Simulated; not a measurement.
# ReOs: one candidate of a structure search, part 2 of 2

Where does this trial cell of ReOs go when cell and atoms are let free?

DFT PBE, scalar-relativistic, plane waves, PAW. Earlier steps stand in the parts before.

## (5) Final relaxation

The end of the coarse run is made exact in the group found at a tolerance of 0.06 Å and reduced to its primitive cell.

Input file input.yaml:

```yaml
crystal:
  lattice:
    - [0.0, 2.8002208023, 2.8002208023]
    - [2.8002208023, 0.0, 2.8002208023]
    - [2.8002208023, 2.8002208023, 0.0]
  atoms:
    - { symbol: Re, position: [0.25, 0.25, 0.25] }
    - { symbol: Os, position: [0.0, 0.0, 0.0] }
basis:
  ecutwfc: 420
kpoints:
  mp_grid: { grid: [18, 18, 18] }
hamiltonian:
  xc: pbe
scf:
  occupations: { method: gaussian, width: 0.1 }
output:
  forces: true
  stress: true
  eigenvalues: true
  write_density: true
  write_potential: true
  elf: true
  volumetric_format: npy
relax:
  adjacent_minimum: "off"
  f_tol: 0.01
  max_steps: 80
  cell: { stress_tol: 0.05 }
```

Started as:

```
$ dft run input.yaml --threads 1 --pin off --max-ram 2560MiB --backend cpu --events-out ev --progress --plain --runs-dir out
```

Standard output, shortened:

```text
Warning: RAYON_NUM_THREADS=1 ignored (pool sized by the plan → 1); use --threads N
[...]
Pseudopotentials: kind: paw
Pseudopotential: Re, paw, valence charge 15, recommended cutoff 420 eV (normal), Re.paw
Pseudopotential: Os, paw, valence charge 16, recommended cutoff 420 eV (normal), Os.paw
Functional definition: PBE
[...]
Crystal: 2 atoms, lattice volume = 43.914 Å³
Basis set: ecut = 420 eV, 869 PW (Γ), exchange–correlation on 54×54×54 points (8 copies of the dense FFT grid, shifted against one another)
Bands: 20, of which v1, the nominal top of the filled ones, is band 16 counted from 1 (15 counted from 0)
Symmetry: 24 space group operations
Space group: F-43m (ITA 216), of the structure as read, at distance tolerance 3.5e-5 Å
k-points: 195 of 5832 (time reversal used)
[...]
  atom   2  Os    -0.00000000     0.00000000    -0.00000000
[...]
--- Stress (GPa, compression-positive) ---
       -0.007775       0.000000       0.000000
        0.000000      -0.007775       0.000000
        0.000000       0.000000      -0.007775
  P = ⅓ Tr σ = -0.0078 GPa (-0.078 kbar)
--- Band table (eV; the first three rows and the last of 195) ---
  k-point 0: bands = ["-71.1227", "-65.0843", "-30.6606", "-30.6606", "-30.6606", "-26.9710", "-26.9710", "-26.9710", "7.4108", "10.9999", "10.9999", "11.6797", "11.6797", "11.6797", "14.6798", "14.6798", "14.6798", "17.9392", "17.9392", "25.4733"]
[...]
--- Relaxed structure (1 steps of the walk, 1 accepted, 1 SCFs on fresh bases) ---
  F+E_penalty+E_count = -22249.86884060 eV   max|allowed force component| = 2.035e-16 eV/Å   (the final SCF, on the basis selected at the relaxed cell)
  cell:  # Å, volume = 43.9144 Å³
    - [0.0, 2.8002208023, 2.8002208023]
    - [2.8002208023, 0.0, 2.8002208023]
    - [2.8002208023, 2.8002208023, 0.0]
  atoms:
    - { symbol: Re, position: [0.25, 0.25, 0.25] }
    - { symbol: Os, position: [0.0, 0.0, 0.0] }
```

Wall time 27 s (1 thread of AMD EPYC 7R13 (Zen 3), shared host); peak memory 0.51 GiB.

Relaxation path:

```
step  E - E(step 1) (eV/cell)  largest force component (eV/Å)  pressure (GPa)  volume (Å³)
   1                   0.0000                          0.0000           -0.01        43.91
   2                   0.0000                          0.0000           -0.01        43.91
```

Step 1 is the start. Step 2 repeats the geometry before it on a plane-wave basis chosen anew for that cell, so its energy need not be comparable with the rows above.

Lengths and angles in the start's conventional setting:

|  | before | after | change |
| --- | --- | --- | --- |
| a (Å) | 5.600 | 5.600 | 0.0 % |
| b (Å) | 5.600 | 5.600 | 0.0 % |
| c (Å) | 5.600 | 5.600 | 0.0 % |
| volume (Å³/atom) | 21.96 | 21.96 | 0.0 % |
| shortest distance (Å) | 2.425 | 2.425 | 0.0 % |
| space group (0.01 Å) | F-43m | F-43m | same |

The run keeps the 24 symmetry operations of the start, so it could not have lowered the symmetry.

Axes a, b and c in the maps are those of this run's conventional cell (a, b, c = 5.600, 5.600, 5.600 Å).

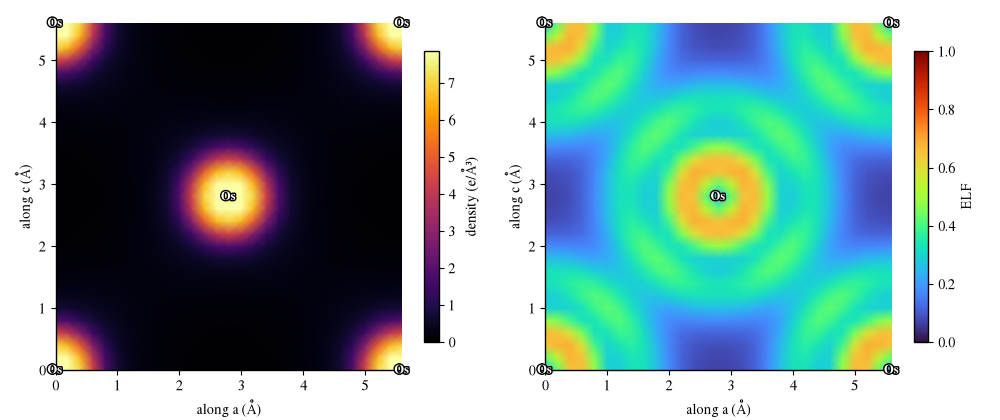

Density (left) and ELF (right) in a lattice plane of the grid's cell (edges 5.60 and 5.60 Å, at 0.000 of the third edge), which holds Os. Only atoms in the plane are labelled. Both are smooth fields of the valence electrons: close to the nuclei they are not physical.

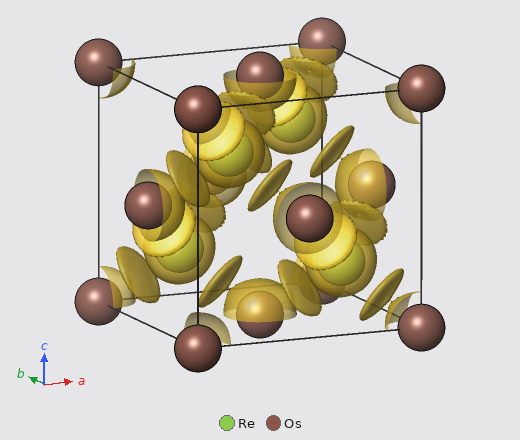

Surface of ELF = 0.45, drawn in one cell.

Outside the cores ELF peaks at 0.51 on the Os–Re line, 1.2 Å from Os.

## (6) Changed: ecutwfc 250 eV, xc_grid 4, scf.algorithm direct_min

Input file input.yaml:

```yaml
crystal:
  lattice:
    - [0.0, 2.8002208023, 2.8002208023]
    - [2.8002208023, 0.0, 2.8002208023]
    - [2.8002208023, 2.8002208023, 0.0]
  atoms:
    - { symbol: Re, position: [0.25, 0.25, 0.25] }
    - { symbol: Os, position: [0.0, 0.0, 0.0] }
basis:
  ecutwfc: "250 eV"
  xc_grid: 4
kpoints:
  mp_grid: { grid: [18, 18, 18] }
hamiltonian:
  xc: pbe
scf:
  occupations: { method: gaussian, width: 0.1 }
  algorithm: direct_min
output:
  forces: true
  eigenvalues: true
  stress: true
```

Started as:

```
$ dft run input.yaml --threads 1 --pin off --max-ram 2560MiB --backend cpu --events-out ev --progress --plain --runs-dir out
```

Standard output, shortened:

```text
Warning: basis.ecutwfc = 250 eV is below the records' recommended 420 eV, and the density's cutoff is lower with it unless basis.ecutrho_ratio is high enough to keep the records' density cutoff: compare with a run at a higher cutoff
Warning: RAYON_NUM_THREADS=1 ignored (pool sized by the plan → 1); use --threads N
[...]
[... 4 set-up lines as earlier in the session ...]
[...]
Crystal: 2 atoms, lattice volume = 43.914 Å³
Basis set: ecut = 250 eV, 411 PW (Γ), exchange–correlation on 96×96×96 points (64 copies of the dense FFT grid, shifted against one another)
Bands: 20, of which v1, the nominal top of the filled ones, is band 16 counted from 1 (15 counted from 0)
[... 2 set-up lines as earlier in the session ...]
k-points: 195 of 5832 (time reversal used)
[...]
SCF converged after 5 iterations
Stability not checked: this state was not tested for a lower state beside it, because a direct minimisation reached the state, and no test of it is asked (direct_minimisation; see scf.lower_state_search)
Free energy (F): -22247.557424 eV
[...]
E sigma→0 (E₀):  -22247.552072 eV
Entropy (-TS):   -0.010703 eV (-5.352 meV/atom)
Fermi energy:    14.746130 eV
[...]
--- Forces (eV/Å), atoms counted from 1 ---
  atom   1  Re     0.00000000    -0.00000000    -0.00000000
  atom   2  Os    -0.00000000     0.00000000    -0.00000000
[...]
--- Stress (GPa, compression-positive) ---
       -0.802459       0.000000       0.000000
        0.000000      -0.802459      -0.000000
        0.000000      -0.000000      -0.802459
  P = ⅓ Tr σ = -0.8025 GPa (-8.025 kbar)
--- Band table (eV; the first three rows and the last of 195) ---
  k-point 0: bands = ["-71.6599", "-65.5564", "-30.9761", "-30.9761", "-30.9761", "-27.2227", "-27.2227", "-27.2227", "7.4103", "10.9554", "10.9554", "11.7222", "11.7222", "11.7222", "14.6573", "14.6573", "14.6573", "17.9439", "17.9439", "25.4795"]
[...]
```

It took 18 s on 1 thread of AMD EPYC 7R13 (Zen 3), shared host; peak memory 0.57 GiB.

```
    run     ending  energy change  pressure (GPa)  gap (eV)  force (eV/Å)  cycles  time
 step 5  converged              0             0.0      0.00          0.00       -  27 s
variant  converged  +1.16 eV/atom            -0.8      0.00          0.00       5  18 s
```

Changing the cutoff, numerical grids and solver moves the energy by +1.16 eV/atom, and the pressure goes from 0.0 to -0.8 GPa. The log warns that the cutoff is under what these potentials recommend, so the shift holds truncation error. These settings are too coarse to quote as the system's properties.

## (7) Results

The summary covers parts 1 to 2. Changes of volume or cell count from the first structure of part 1.

| quantity | value |
| --- | --- |
| symmetry at the end (tolerance 0.05 Å) | space group F-43m (No. 216) |
| conventional cell | a = 5.600 Å, b = 5.600 Å, c = 5.600 Å, α = 90.00°, β = 90.00°, γ = 90.00° |
| volume | 21.96 Å³/atom |
| energy over the elements | +1.38 eV/atom |
| gap on the mesh | none (metal) |

What this shows: The space group F-43m (No. 216) is kept, and the volume per atom grows by 9.9 % from the first guess. With a positive formation energy it can't be a ground state. No finished test with a distortion of lower symmetry is shown, so the end may be a saddle point. Spin-orbit coupling is left out for Os, Re. Other magnetic orders were not searched.
